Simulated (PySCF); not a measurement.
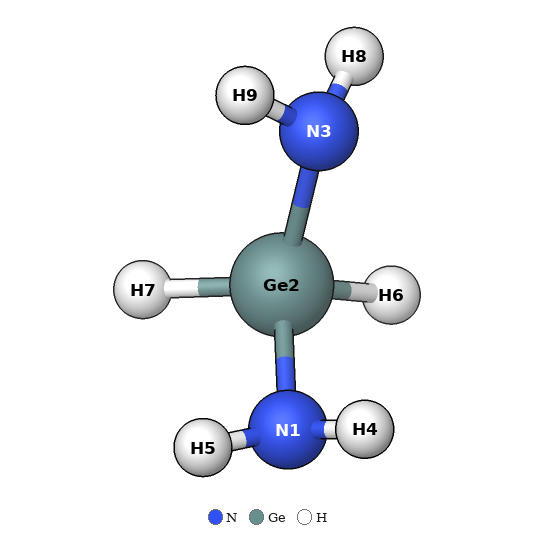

The geometry was computed by an optimisation with PBE0-D3(BJ)/def2-SVP. No frequency run is at hand to confirm it as a minimum. Properties computed with delta-SCF UKS SCAN, def2-TZVP on the ionised atom, pcseg-1 elsewhere, spin-free X2C (PySCF 2.14.0).

Give the core-electron binding energies (to vacuum) of N1 1s.

```csv
atom,level,binding energy (eV)
N1,1s,405.0
```

Time and hardware: the PySCF run behind this (9 atoms in its input) took 3.7 s of wall time on one thread of Intel Xeon Platinum 8259CL, with a peak memory of 0.39 GiB. The host was shared with other jobs, which can slow a run.
